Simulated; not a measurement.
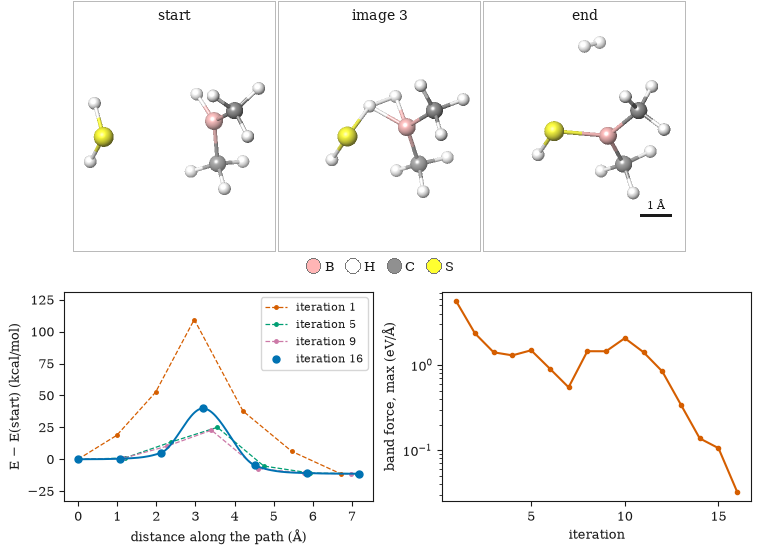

NEB run on C2H9BS, made up at the start of C₂H₇B and H$_{2}$S. Images are numbered from 0 (start) to 6 (end). The plot follows the band through its iterations. The picture is a ball-and-stick view, seen from a free direction.

These are results of RHF/6-31G* in the program, not measurements. Run with 5 movable images; climbing image; force threshold 0.05 eV/Å; iteration limit 60; starting path through a guess of the saddle point.

Did the band converge, and can the barrier be trusted?

Answer. The result is final at these settings. The band converged in 16 iterations. The largest component of the band force went from 5.6 to 0.032 eV/Å. The climbing image converged on the top of the path. Its vibrational analysis gives one imaginary mode (1514i cm⁻¹), as a transition state must have. The first iteration put the highest image at 109.5 kcal/mol. The highest point, image 3, lies 39.8 kcal/mol above the start and 51.2 kcal/mol above the end; the end is at −11.3 kcal/mol relative to the start.

Limits of the set-up: the start holds two separate molecules, 3.6 Å apart at their closest, whose relative position is a soft coordinate and is computed without a dispersion correction; Hartree-Fock leaves out electron correlation.

Cost: of two timed runs behind this, the shorter took 2.1 min of wall time and the longer 2.6 min, on one thread of Arm Neoverse V1. Launch command: `dft run input.yaml --threads 1 --pin off --max-ram 2048MiB --backend cpu --events-out ev --progress --plain --runs-dir out`. The hosts were shared, so the times are rough. The program was a development build.
